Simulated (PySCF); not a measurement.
# C₈H₁₂Cl₂OSe: NMR shifts at several levels of theory, part 2 of 2

PySCF 2.14.0. Atoms count from 0.

### 5 Nuclear shieldings: wB97X-D/pcSseg-1

The job: settings as JSON, then the geometry in Å.

```
{"job": {"kind": "nmr", "xc": "wB97X-D", "basis": "pcSseg-1", "pop": false}, "charge": 0, "multiplicity": 1}
C     -1.522279     1.743915     0.845461
C     -2.025891     0.382616     0.509657
Cl    -3.449608    -0.073903     1.412650
C     -1.507763    -0.502234    -0.350040
C     -2.019977    -1.860889    -0.667036
Se     0.106296     0.004808    -1.362477
O      0.325530    -1.301977    -2.334239
C      1.324026    -0.341984     0.126497
C      1.357027    -1.771396     0.533792
C      2.056447     0.670501     0.611717
C      2.103174     2.093098     0.165301
Cl     3.140643     0.362442     1.950753
H     -2.347814     2.470551     0.829679
H     -0.754503     2.076628     0.133312
H     -1.085374     1.756971     1.856998
H     -1.423283    -2.292806    -1.486812
H     -1.953216    -2.520708     0.212908
H     -3.077648    -1.817389    -0.969943
H      1.238528    -2.396863    -0.365778
H      2.305311    -2.016544     1.030112
H      0.531603    -2.005282     1.226340
H      1.492437     2.259589    -0.732303
H      3.141737     2.376197    -0.063781
H      1.752316     2.763169     0.965644
```

Level: GIAO wB97X-D/pcSseg-1 NMR shielding, non-relativistic, gas phase.

What it wrote:

```text
coarse grid: 96248 points
cycle   1  E = -3708.4843124266  dE =  1.071e+00  |g| = 1.291e+00  |ddm| = 4.902e+00
cycle   2  E = -3707.6637874720  dE =  8.205e-01  |g| = 2.349e+00  |ddm| = 3.861e+00
cycle   3  E = -3708.7322846254  dE = -1.068e+00  |g| = 3.349e-01  |ddm| = 3.116e+00
cycle   4  E = -3708.7517526433  dE = -1.947e-02  |g| = 1.293e-01  |ddm| = 4.112e-01
cycle   5  E = -3708.7544245662  dE = -2.672e-03  |g| = 3.531e-02  |ddm| = 1.380e-01
cycle   6  E = -3708.7547225389  dE = -2.980e-04  |g| = 1.149e-02  |ddm| = 4.770e-02
cycle   7  E = -3708.7547605892  dE = -3.805e-05  |g| = 2.568e-03  |ddm| = 1.840e-02
cycle   8  E = -3708.7547636931  dE = -3.104e-06  |g| = 7.451e-04  |ddm| = 6.950e-03
final grid: 201904 points
cycle   9  E = -3708.7539729401  dE = -4.067e-06  |g| = 1.269e-03  |ddm| = 6.154e-03
cycle  10  E = -3708.7539730954  dE = -1.553e-07  |g| = 1.053e-03  |ddm| = 2.589e-03
cycle  11  E = -3708.7539733063  dE = -2.109e-07  |g| = 3.069e-04  |ddm| = 1.269e-03
cycle  12  E = -3708.7539733277  dE = -2.139e-08  |g| = 1.443e-04  |ddm| = 4.992e-04
cycle  13  E = -3708.7539733332  dE = -5.582e-09  |g| = 4.302e-05  |ddm| = 2.329e-04
cycle  14  E = -3708.7539733340  dE = -7.431e-10  |g| = 1.239e-05  |ddm| = 9.773e-05
converged SCF energy = -3708.7539733340

GIAO shielding tensors (ppm)
atom      isotropic    diamagn.    paramagn.     s11        s22        s33       span
  0 C      158.694     249.201     -90.507    143.311    152.185    180.585     37.274
  1 C       39.281     255.887    -216.606    -63.245     77.176    103.913    167.157
  2 Cl     655.939    1146.660    -490.721    449.309    590.897    927.612    478.303
  3 C       33.928     264.219    -230.291    -52.510     50.631    103.662    156.172
  4 C      174.019     243.810     -69.791    156.200    180.659    185.198     28.998
  5 Se     931.248    2997.514   -2066.266    642.246    830.851   1320.646    678.400
  6 O      209.861     400.913    -191.052     75.871    171.112    382.599    306.728
  7 C       31.993     264.059    -232.066    -54.658     36.197    114.439    169.096
  8 C      172.765     245.353     -72.588    157.066    176.760    184.471     27.405
  9 C       39.057     256.036    -216.979    -55.714     71.336    101.549    157.263
 10 C      158.602     247.940     -89.338    144.095    149.503    182.209     38.113
 11 Cl     673.605    1147.293    -473.688    466.147    610.259    944.408    478.261
 12 H       29.370      28.166       1.204     24.190     28.300     35.619     11.429
 13 H       29.538      33.172      -3.634     23.869     30.469     34.275     10.406
 14 H       29.483      30.572      -1.089     25.818     28.487     34.144      8.326
 15 H       28.056      30.429      -2.373     21.884     29.600     32.684     10.801
 16 H       29.995      28.934       1.061     26.589     27.234     36.162      9.573
 17 H       29.779      27.694       2.085     24.136     27.855     37.346     13.210
 18 H       28.617      30.147      -1.531     22.491     30.624     32.736     10.245
 19 H       29.252      29.359      -0.107     22.880     29.750     35.126     12.246
 20 H       30.199      30.780      -0.581     25.142     29.726     35.728     10.586
 21 H       28.599      31.316      -2.717     22.984     30.603     32.209      9.225
 22 H       29.162      27.168       1.994     24.657     27.248     35.581     10.924
 23 H       29.387      28.967       0.420     26.335     27.371     34.454      8.119
```

It took 1.9 min on 8 threads of Arm Neoverse V1, shared host.

This run: δ C3 151.6, C1 145.4, C0 25.9, C4 11.1, H12 2.12, H15 2.06 ppm (means over like atoms).

### 6 Shielding tensors: KT2/pcSseg-1

Same as in step 5 but for these lines:

```diff
@@ -1,2 +1,2 @@
-{"job": {"kind": "nmr", "xc": "wB97X-D", "basis": "pcSseg-1", "pop": false}, "charge": 0, "multiplicity": 1}
+{"job": {"kind": "nmr", "xc": "KT2", "basis": "pcSseg-1", "pop": false}, "charge": 0, "multiplicity": 1}
 C     -1.522279     1.743915     0.845461
```

Method: GIAO KT2/pcSseg-1 NMR shielding, non-relativistic, gas phase.

What it wrote:

```text
coarse grid: 96248 points
cycle   1  E = -3731.3061585149  dE =  5.565e-01  |g| = 1.317e+00  |ddm| = 5.059e+00
cycle   2  E = -3725.9099465562  dE =  5.396e+00  |g| = 3.737e+00  |ddm| = 7.605e+00
cycle   3  E = -3731.2925216036  dE = -5.383e+00  |g| = 1.110e+00  |ddm| = 7.591e+00
cycle   4  E = -3731.6168106452  dE = -3.243e-01  |g| = 2.822e-01  |ddm| = 1.633e+00
cycle   5  E = -3731.6182167474  dE = -1.406e-03  |g| = 2.718e-01  |ddm| = 7.194e-01
cycle   6  E = -3731.6341891696  dE = -1.597e-02  |g| = 1.115e-01  |ddm| = 4.364e-01
cycle   7  E = -3731.6372626478  dE = -3.073e-03  |g| = 3.876e-02  |ddm| = 1.517e-01
cycle   8  E = -3731.6375887780  dE = -3.261e-04  |g| = 1.174e-02  |ddm| = 4.271e-02
cycle   9  E = -3731.6376180352  dE = -2.926e-05  |g| = 4.976e-03  |ddm| = 2.009e-02
cycle  10  E = -3731.6376218728  dE = -3.838e-06  |g| = 2.956e-03  |ddm| = 4.934e-03
final grid: 201904 points
cycle  11  E = -3731.6375721137  dE =  1.886e-05  |g| = 9.706e-03  |ddm| = 1.674e-02
cycle  12  E = -3731.6373530982  dE =  2.190e-04  |g| = 3.309e-02  |ddm| = 5.096e-02
cycle  13  E = -3731.6375916881  dE = -2.386e-04  |g| = 2.557e-03  |ddm| = 4.007e-02
cycle  14  E = -3731.6375933704  dE = -1.682e-06  |g| = 3.603e-04  |ddm| = 3.090e-03
cycle  15  E = -3731.6375934021  dE = -3.162e-08  |g| = 6.668e-05  |ddm| = 4.392e-04
cycle  16  E = -3731.6375934030  dE = -9.231e-10  |g| = 3.060e-05  |ddm| = 1.063e-04
converged SCF energy = -3731.6375934030

GIAO shielding tensors (ppm)
atom      isotropic    diamagn.    paramagn.     s11        s22        s33       span
  0 C      156.095     251.553     -95.458    140.571    148.706    179.008     38.437
  1 C       47.373     256.823    -209.451    -35.682     80.376     97.424    133.106
  2 Cl     621.734    1148.704    -526.969    421.607    562.549    881.047    459.440
  3 C       42.043     264.608    -222.565    -26.430     54.808     97.751    124.180
  4 C      172.198     246.039     -73.841    152.625    179.555    184.414     31.789
  5 Se     933.427    3002.895   -2069.469    653.041    820.715   1326.525    673.484
  6 O      162.099     401.302    -239.203     19.752    135.348    331.196    311.444
  7 C       38.448     264.667    -226.218    -30.343     38.445    107.243    137.586
  8 C      170.989     247.369     -76.380    153.715    174.888    184.363     30.648
  9 C       47.799     257.174    -209.374    -27.051     74.766     95.683    122.734
 10 C      156.348     250.241     -93.893    141.449    146.304    181.289     39.840
 11 Cl     647.359    1149.450    -502.091    443.803    594.820    903.454    459.651
 12 H       29.108      27.817       1.291     24.207     28.103     35.015     10.808
 13 H       29.072      34.097      -5.025     23.523     30.042     33.651     10.128
 14 H       29.165      30.991      -1.826     25.670     28.181     33.645      7.975
 15 H       27.952      31.031      -3.079     22.256     29.487     32.114      9.858
 16 H       29.820      29.306       0.514     26.341     27.180     35.938      9.597
 17 H       29.584      27.461       2.123     24.110     27.583     37.058     12.948
 18 H       28.384      30.409      -2.025     22.476     30.343     32.334      9.858
 19 H       29.097      29.255      -0.158     23.068     29.601     34.624     11.557
 20 H       29.944      31.272      -1.328     25.002     29.471     35.358     10.356
 21 H       28.193      32.339      -4.146     22.707     30.250     31.623      8.916
 22 H       28.928      26.840       2.088     24.705     27.032     35.049     10.344
 23 H       29.100      29.256      -0.156     26.102     27.232     33.965      7.863
```

Wall time 51 s (8 threads of Arm Neoverse V1, shared host).

Key values: δ C3 143.0, C1 135.6, C0 27.0, C4 11.6, H12 2.25, H15 2.05 ppm (means over like atoms).

### 7 Nuclear shieldings: HF/pcSseg-1

Same as in step 6 but for these lines:

```diff
@@ -1,2 +1,2 @@
-{"job": {"kind": "nmr", "xc": "KT2", "basis": "pcSseg-1", "pop": false}, "charge": 0, "multiplicity": 1}
+{"job": {"kind": "nmr", "xc": "HF", "basis": "pcSseg-1", "pop": false}, "charge": 0, "multiplicity": 1}
 C     -1.522279     1.743915     0.845461
```

Level: GIAO HF/pcSseg-1 NMR shielding, non-relativistic, gas phase.

What it wrote:

```text
final grid: 201904 points
cycle   1  E = -3702.7938173510  dE =  1.726e+00  |g| = 1.105e+00  |ddm| = 4.846e+00
cycle   2  E = -3702.9019069198  dE = -1.081e-01  |g| = 9.763e-01  |ddm| = 2.144e+00
cycle   3  E = -3703.0932809352  dE = -1.914e-01  |g| = 1.559e-01  |ddm| = 1.250e+00
cycle   4  E = -3703.1001606981  dE = -6.880e-03  |g| = 5.400e-02  |ddm| = 2.485e-01
cycle   5  E = -3703.1010829896  dE = -9.223e-04  |g| = 1.412e-02  |ddm| = 8.615e-02
cycle   6  E = -3703.1011764792  dE = -9.349e-05  |g| = 5.455e-03  |ddm| = 3.535e-02
cycle   7  E = -3703.1011944867  dE = -1.801e-05  |g| = 2.418e-03  |ddm| = 1.352e-02
cycle   8  E = -3703.1011982485  dE = -3.762e-06  |g| = 7.451e-04  |ddm| = 7.196e-03
cycle   9  E = -3703.1011987116  dE = -4.630e-07  |g| = 3.076e-04  |ddm| = 2.467e-03
cycle  10  E = -3703.1011987755  dE = -6.398e-08  |g| = 1.220e-04  |ddm| = 8.502e-04
cycle  11  E = -3703.1011987859  dE = -1.033e-08  |g| = 4.885e-05  |ddm| = 3.263e-04
cycle  12  E = -3703.1011987877  dE = -1.843e-09  |g| = 2.499e-05  |ddm| = 1.388e-04
cycle  13  E = -3703.1011987881  dE = -3.902e-10  |g| = 1.234e-05  |ddm| = 6.397e-05
converged SCF energy = -3703.1011987881

GIAO shielding tensors (ppm)
atom      isotropic    diamagn.    paramagn.     s11        s22        s33       span
  0 C      167.344     245.399     -78.056    152.694    162.555    186.782     34.088
  1 C       44.906     253.184    -208.277    -76.359     90.356    120.722    197.080
  2 Cl     750.610    1145.687    -395.078    568.952    697.644    985.233    416.281
  3 C       44.322     261.804    -217.483    -59.068     69.791    122.242    181.309
  4 C      181.751     240.280     -58.529    167.666    187.185    190.402     22.736
  5 Se    1186.203    2995.007   -1808.804    932.261   1121.304   1505.044    572.783
  6 O      279.443     400.951    -121.508    175.112    218.018    445.197    270.086
  7 C       42.960     261.333    -218.372    -60.005     56.641    132.245    192.251
  8 C      180.667     241.978     -61.311    168.301    183.699    190.001     21.701
  9 C       45.104     253.207    -208.103    -67.783     84.855    118.239    186.022
 10 C      167.120     244.432     -77.312    153.206    159.767    188.387     35.182
 11 Cl     763.327    1146.256    -382.929    585.739    708.394    995.848    410.109
 12 H       29.663      28.465       1.198     24.133     28.285     36.571     12.438
 13 H       30.020      31.580      -1.560     24.038     30.944     35.079     11.041
 14 H       29.818      29.681       0.137     25.902     28.554     34.998      9.096
 15 H       28.099      29.406      -1.307     20.935     29.958     33.404     12.469
 16 H       30.154      28.213       1.941     26.608     27.228     36.627     10.018
 17 H       29.931      27.881       2.050     23.969     27.947     37.877     13.908
 18 H       28.823      29.378      -0.555     22.215     30.704     33.551     11.335
 19 H       29.388      29.182       0.205     22.485     29.786     35.892     13.407
 20 H       30.407      29.634       0.773     25.121     29.755     36.343     11.222
 21 H       28.949      29.964      -1.014     22.874     30.948     33.025     10.151
 22 H       29.429      27.621       1.808     24.554     27.242     36.491     11.936
 23 H       29.706      28.510       1.195     26.403     27.382     35.332      8.929
```

Wall time 60 s (8 threads of Arm Neoverse V1, shared host).

In short: δ C3 147.2, C1 145.8, C0 23.6, C4 9.6, H15 2.22, H12 2.09 ppm (means over like atoms).

### 8 Comparing the runs: NMR shifts

Shifts (ppm) of some atoms, chosen among heavy atoms and hydrogens apart, means over like atoms, with basis size and wall time:

```tsv
run	C3	C1	H12	H15	Cl2	Se5	O6	functions	time
PBE0/pcSseg-1	151.4	144.7	2.17	2.07	291	829	136.4	302	85 s
PBE/pcSseg-1	151.3	142.9	2.22	2.03	326	817	172.3	302	54 s
wB97X-D/pcSseg-1	151.6	145.4	2.12	2.06	275	832	123.3	302	1.9 min
KT2/pcSseg-1	143.0	135.6	2.25	2.05	308	788	168.6	302	51 s
HF/pcSseg-1	147.2	145.8	2.09	2.22	199	772	53.9	302	60 s
```

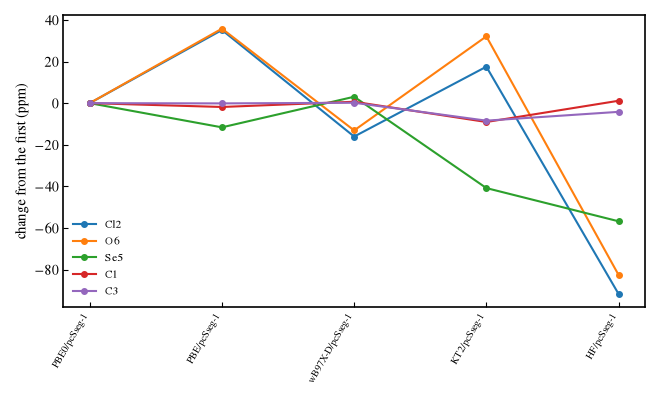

How five of the tabulated atoms move from run to run.

### 9 What came out

This closing draws on all 2 parts.

| quantity | value |
| --- | --- |
| point group | C1 |
| rotational constants (main isotopes) | 0.69, 0.38, 0.31 GHz |
| 13C shifts against TMS (PBE0/pcSseg-1, means over atoms taken as alike) | 151.4, 144.7, 26.1, 11.4 ppm |
| 1H shifts against TMS (PBE0/pcSseg-1, means over atoms taken as alike) | 2.17, 2.07 ppm |
| 35Cl shifts against HCl (PBE0/pcSseg-1, means over atoms taken as alike) | 291 ppm |
| 77Se shifts against Me2Se (PBE0/pcSseg-1) | 829 ppm |
| 17O shifts against H2O (PBE0/pcSseg-1) | 136.4 ppm |
| range of the shift of Cl2 | 199 to 326 ppm |

**Reading.** Single values in the summary come from the first run of each kind that ended normally (PBE0/pcSseg-1), which need not be the best level. The optimisation took 10 steps and gained 0.133 eV; among the close pairs (by a distance rule), Se5–O6 changed most, from 1.599 to 1.643 Å. No frequency check was run at this level, so the end point may be a saddle. At PBE0/pcSseg-1: The widest tensor belongs to Se5: span 667 ppm, with a paramagnetic part of -2056 ppm. In ppm, Cl2 (with its like atoms) moves most: its shift spreads over 127 ppm, from 199 (HF/pcSseg-1) to 326 (PBE/pcSseg-1). Spin-orbit coupling is left out, which matters for shieldings and couplings at and beside the heavy atoms.
